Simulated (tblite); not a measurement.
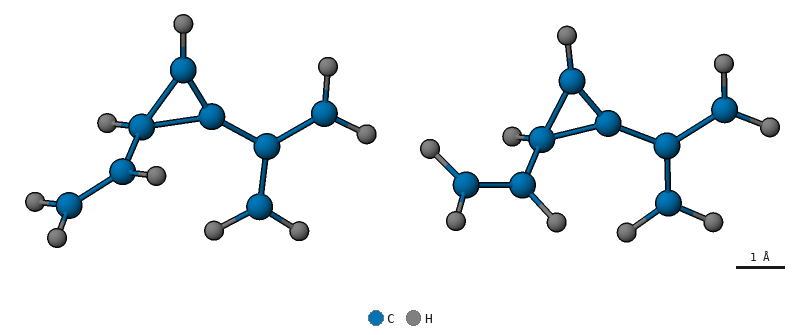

Two geometries of C8H9 (multiplicity 2), drawn at one scale. One is the start of a relaxation, the other its converged end. Style: ball-and-stick. Shown at a tilt.

Level of theory: tblite, GFN2-xTB geometry optimisation, gas phase. 

### Which one is relaxed?

The left one is the relaxed one. The atom that moves furthest after the best rigid fit is an H atom (1.48 Å). Largest moves by element: H 1.48 Å, C 0.58 Å. Among the contacts that change: C–C 1.433 → 1.513 Å, C–C 1.428 → 1.383 Å, C–C 1.348 → 1.382 Å, C–C 1.407 → 1.438 Å. Among the angles between lasting bonds that change: C–C–H 147.7° → 143.6°, C–C–C 119.4° → 123.4°, C–C–C 122.0° → 118.6°. Groups turn about C–C by about 60°. After 102 geometry steps the energy has fallen by 46.7 kJ/mol. The run took 0.5 s on 1 thread of Arm Neoverse V2 (shared host).
